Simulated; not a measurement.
```xyz
6
charge 0, multiplicity 1
Mg   -1.5216   -0.3361   -1.6971
O    -0.2880   -0.1078    0.4454
Al    1.3319    0.3827    0.7661
H    -0.8769   -0.3505    1.1662
H     2.1955    0.7543   -0.4942
H     1.8096    0.4187    2.2708
```

Describe the molecule in this file.

Formula AlH₃MgO. The point group is Cs. All atoms lie on one plane. Coordination: 1 O trigonal planar; 1 Al trigonal planar.

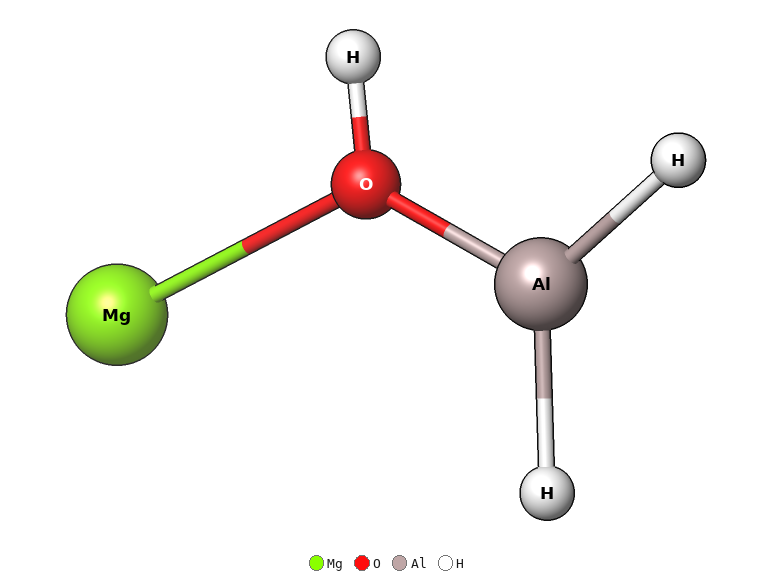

(Drawn from a calculation with the program.)

Cost: the r2SCAN-D4/def2-TZVPP run behind this (6 atoms in its input) needed 2.6 s on 2 threads of Arm Neoverse V2. The host was shared, and the program was a development build.
